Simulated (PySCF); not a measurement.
C$_{3}$H$_{12}$OSi$_{4}$

```
atom    x (Å)    y (Å)    z (Å)
   C  -2.3704   1.9040   0.4084
   C  -1.4744   0.9638   0.1032
   C  -1.6349   0.1806  -1.1077
   O  -0.7756  -0.5562  -1.5410
  Si   0.1073   0.5179   1.0623
  Si  -0.2770  -1.5690   2.0078
  Si   1.8627   0.7276  -0.4619
  Si   2.1351  -1.0357  -1.9349
   H  -3.2255   2.1140  -0.2197
   H  -2.2654   2.5118   1.2910
   H  -2.6046   0.2812  -1.6349
   H   0.0913   1.5466   2.1297
   H  -1.5048  -1.6504   2.8082
   H   0.8242  -1.9342   2.9038
   H  -0.3789  -2.6240   0.9991
   H   1.6893   2.0021  -1.1869
   H   3.0830   0.9784   0.3307
   H   3.5652  -1.2760  -2.1836
   H   1.5460  -0.7856  -3.2479
   H   1.6023  -2.2864  -1.3966
```

Geometry: GFN2-xTB.

Level of theory: PySCF, PBE0/pcSseg-1, SCF density, gas phase, non-relativistic.

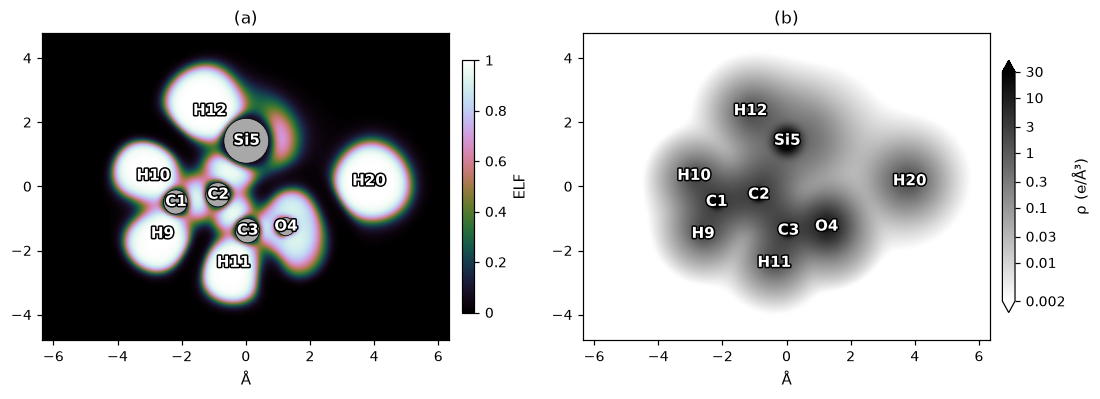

Figure 1. (a) ELF; (b) total electron density on the plane of atoms C3, C2 and Si5. Grey discs cover the atomic cores in the ELF map.

Question: Read the bonding off the picture.

Answer: The plane passes through C, O, Si and H nuclei.
C–O (1.21 Å): ρ is about 3.3 e/Å³ halfway; the ELF peaks at about 0.85 between the atoms; a multiple bond.
C–C (1.33 Å): the density is about 2.3 e/Å³ at the midpoint; the ELF peaks at about 0.95 between the atoms; a multiple bond.
C–Si (1.90 Å): ρ at the midpoint is about 0.89 e/Å³; the ELF peaks at about 0.95 between the atoms; localised, covalent bonding.
C–H (1.08 Å): the density is about 2.1 e/Å³ at the midpoint; the ELF climbs to about 1 towards the hydrogen, as it does in any bond to H; a covalent bond by its length.
C–C (1.45 Å): the density is about 1.9 e/Å³ at the midpoint; the ELF peaks at about 0.95 between the atoms, as expected for a covalent bond.
The ELF also peaks beside O4, away from the bonds: lone-pair regions.

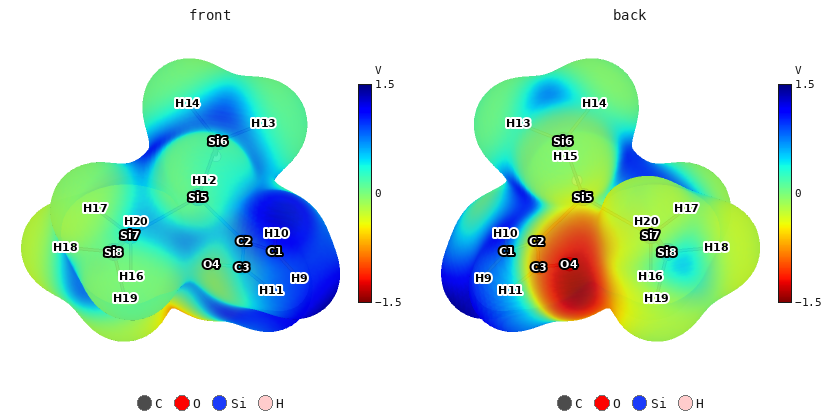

Figure 2. The molecular electrostatic potential painted on the density surface at 0.002 e/bohr³, seen from the front and from behind; the colour scale runs from red (negative) to blue (positive).

Question: Where is the surface potential most negative and most positive?

Answer: The most negative region (about −1.3 V, or −30 kcal/mol for a unit charge) lies over O4, the most positive (about +1.4 V, or +32 kcal/mol for a unit charge) over H9. O4 is a likely acceptor of a hydrogen bond.

Question: What dipole moment does the calculation give?

Answer: Its dipole moment is 3.41 D.

Timing: the PBE0/pcSseg-1 NMR shielding run behind this (20 atoms in its input) took 3.6 min (wall time) on one thread of Intel Xeon at 2.5 GHz, with a peak memory of 1 GiB. The host was shared with other jobs.
